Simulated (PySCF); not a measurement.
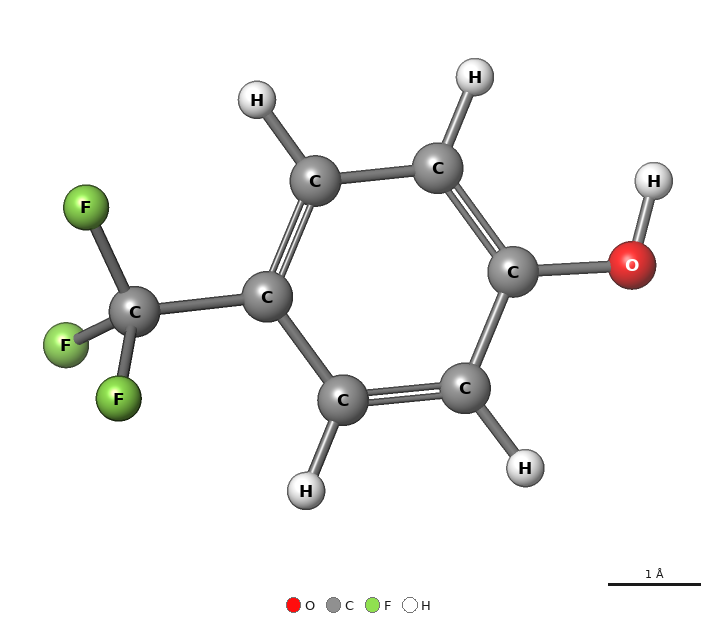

The picture shows a molecular structure as a ball-and-stick model. Double and triple bonds are drawn as two and three sticks.

Give the formula.

C₇H₅F₃O, 16 atoms: 7 carbon, 5 hydrogen, 3 fluorine and 1 oxygen.

Write the SMILES.

Oc1ccc(C(F)(F)F)cc1

Name some functional groups or characteristic bonds that it holds.

Among them: phenol, C–F bond.

Count the bonded pairs by element.

7 C–C, 4 C–H, 3 C–F, 1 C–O, 1 O–H.

The parts below concern this one geometry. Atoms keep their numbers from picture to picture. The computed structure is the end point of a PBE0-D3(BJ)/def2-SVP optimisation. No frequency run is at hand to confirm it as a minimum.

### Symmetry

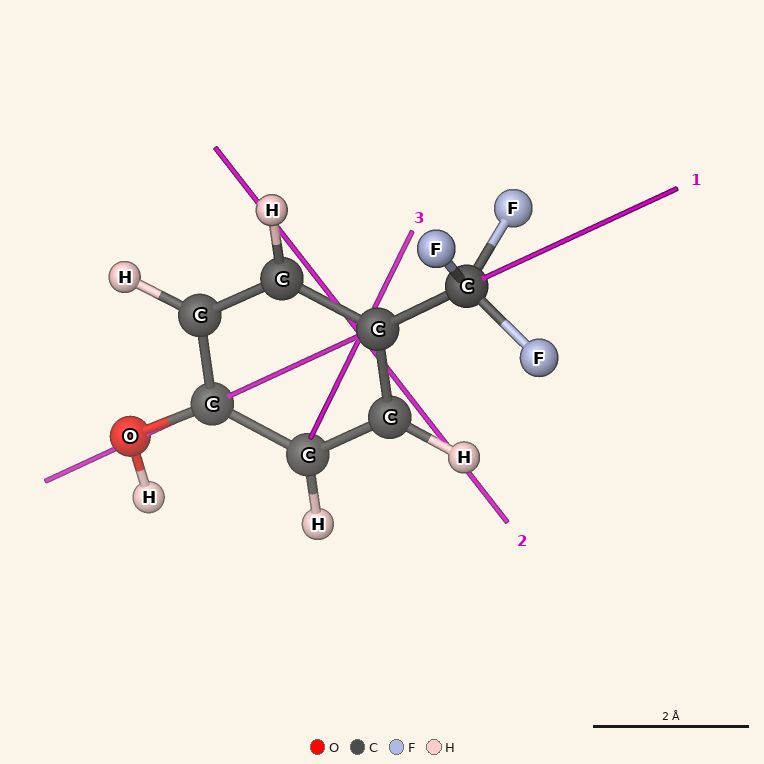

The three principal axes of inertia are drawn and numbered. Distant atoms are faded towards the background colour. No frequency run is at hand to confirm it as a minimum. Masses are those of the most abundant isotopes; constants are for the rigid equilibrium geometry.

Which line is the a axis (least moment of inertia), which b and which c?

a is line 1, b is line 2, c is line 3; the moments are 177, 805, 895 u Å².

What kind of rotor is it, and what are its rotational constants in MHz?

An asymmetric top (C1): A = 2847, B = 628, C = 565 MHz. Ray's parameter κ is −0.94, close to the prolate limit.

### Dipole moment

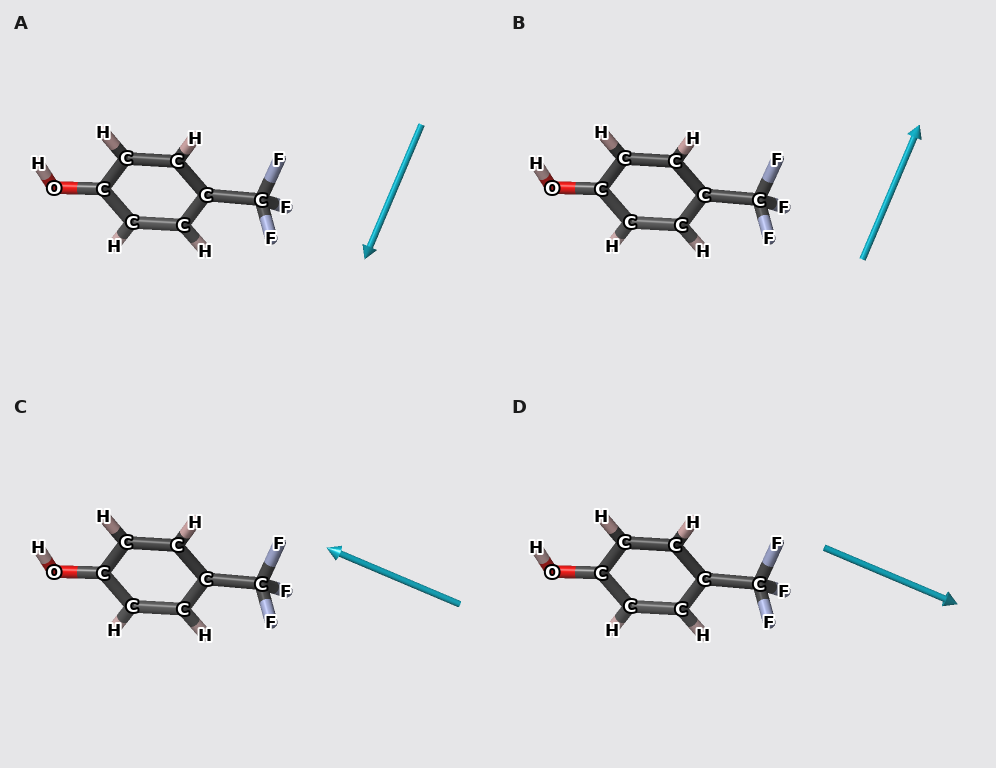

The same molecule four times, each with an arrow. No frequency run is at hand to confirm it as a minimum. Method: PBE0/pcSseg-1 in acetonitrile (IEF-PCM) (PySCF 2.14.0).

Which arrow points along the dipole moment, from the negative to the positive end?

C. The dipole moment is 4.26 D.

### Ring current

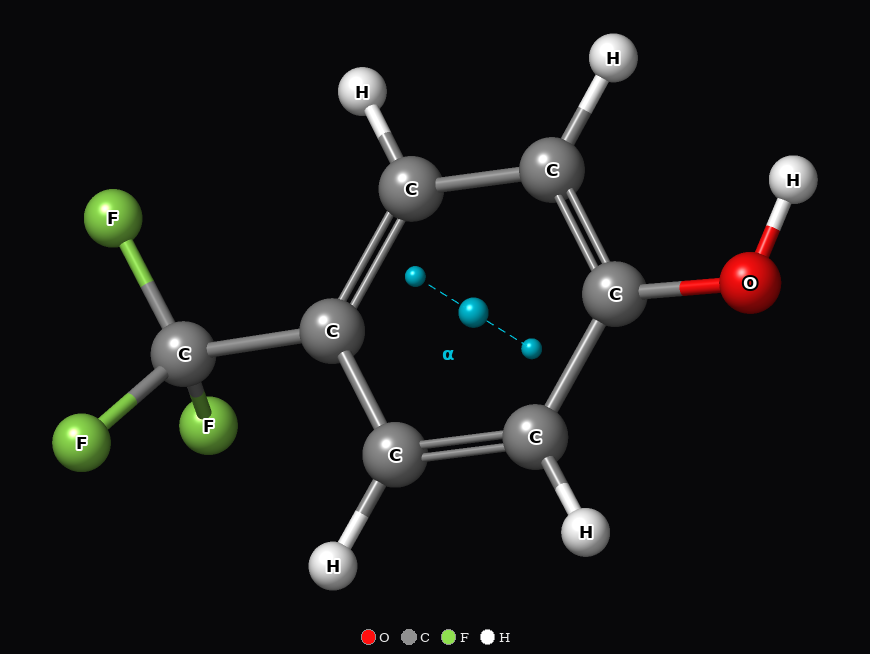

The small points mark where nucleus-independent chemical shifts (NICS) were computed: at the centre of each lettered ring and 1 Å above and below it. No frequency run is at hand to confirm it as a minimum. Method: GIAO PBE0/pcSseg-1 NMR shielding, non-relativistic, IEF-PCM acetonitrile (PySCF 2.14.0).

Give NICS(0), NICS(1) and the out-of-plane component NICS(1)zz for each ring (means of the two sides).

| ring | members | NICS(0) | NICS(1) | NICS(1)zz |
| --- | --- | --- | --- | --- |
| α | C6 | −9.3 | −10.9 | −25.9 |

Values in ppm.

What do the values say about the ring currents?

Ring α: diatropic, as in an aromatic ring. NICS is one index among several.

### NMR shielding

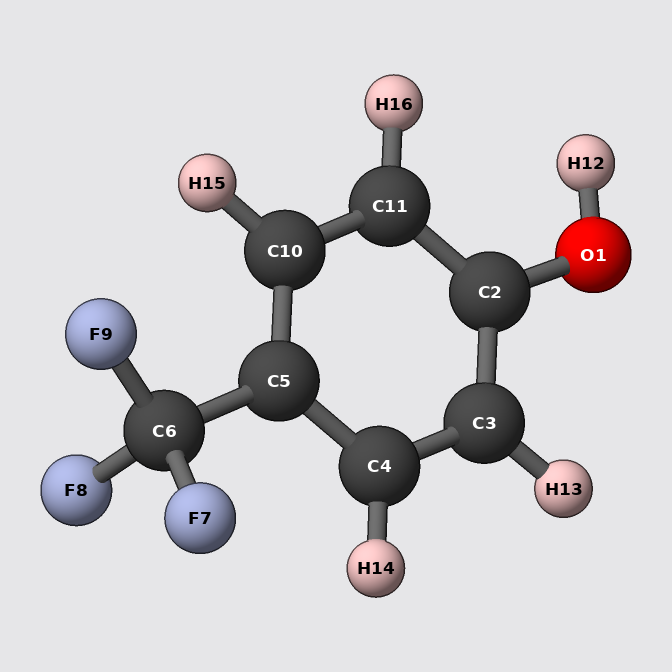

No frequency run is at hand to confirm it as a minimum. Method: GIAO PBE0/pcSseg-1 NMR shielding, non-relativistic, IEF-PCM acetonitrile (PySCF 2.14.0). Principal shieldings σ11 ≤ σ22 ≤ σ33, span Ω = σ33 − σ11, skew κ = 3(σiso − σ22)/Ω.

Give the shielding tensors of the C atoms.

```json
{"atom": "C2", "σ11": "−72.9", "σ22": "6.8", "σ33": "122.7", "σiso": "18.9", "Ω": "195.6", "κ": "0.19"}
{"atom": "C3", "σ11": "−21.1", "σ22": "47.6", "σ33": "167.1", "σiso": "64.5", "Ω": "188.2", "κ": "0.27"}
{"atom": "C4", "σ11": "−54.3", "σ22": "27.4", "σ33": "177.2", "σiso": "50.1", "Ω": "231.6", "κ": "0.29"}
{"atom": "C5", "σ11": "−29.3", "σ22": "45.8", "σ33": "158.5", "σiso": "58.3", "Ω": "187.7", "κ": "0.20"}
{"atom": "C6", "σ11": "49.2", "σ22": "53.7", "σ33": "60.7", "σiso": "54.5", "Ω": "11.5", "κ": "0.21"}
{"atom": "C10", "σ11": "−53.2", "σ22": "28.6", "σ33": "176.7", "σiso": "50.7", "Ω": "229.9", "κ": "0.29"}
{"atom": "C11", "σ11": "−16.7", "σ22": "54.1", "σ33": "161.0", "σiso": "66.2", "Ω": "177.7", "κ": "0.20"}
```

Shieldings and span in ppm.

Wall times with 16 atoms in the input: PBE0/pcSseg-1 NMR shielding, 66 s; PBE0-D3(BJ)/def2-SVP geometry optimisation, 2.7 min. They ran on one thread (processor not recorded). The times give a sense of scale, and aren't a controlled comparison.
